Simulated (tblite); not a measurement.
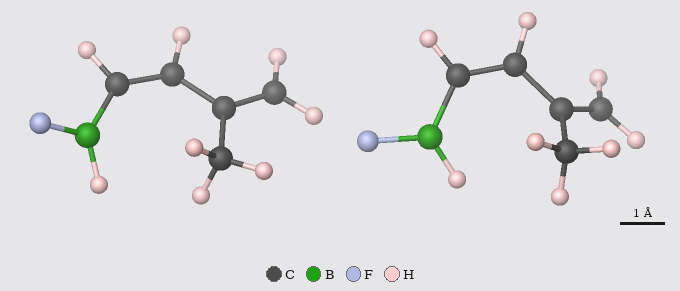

Two geometries of C5H8BF, drawn at one scale. One is the start of a relaxation, the other its converged end. The picture is a ball-and-stick view, seen at a tilt.

Computed with GFN2-xTB geometry optimisation, gas phase in tblite. 

Question: Which of the two is the end point?

Answer: The left one is the relaxed one. The energy falls by 39.3 kJ/mol in 100 geometry steps. The largest move after the best rigid fit is that of the F atom, 1.02 Å. Largest moves by element: F 1.02 Å, H 0.87 Å, C 0.60 Å, B 0.39 Å. Among the contacts that change: B–F 1.447 → 1.325 Å, C–C 1.486 → 1.452 Å, C–H 1.120 → 1.087 Å, B–C 1.569 → 1.545 Å. Bond angles that change, for instance: C–C–B 125.6° → 132.7°, C–B–H 121.2° → 127.7°, C–C–H 117.3° → 112.9°. Groups turn about C–C by about 40°, C–C by about 40°, B–C by about 25°.

Timing: the GFN2-xTB geometry optimisation behind this (15 atoms in its input) took 0.86 s of wall time on one thread of Arm Neoverse N1, with a peak memory of 0.18 GiB. The host was shared, so the time is rough.
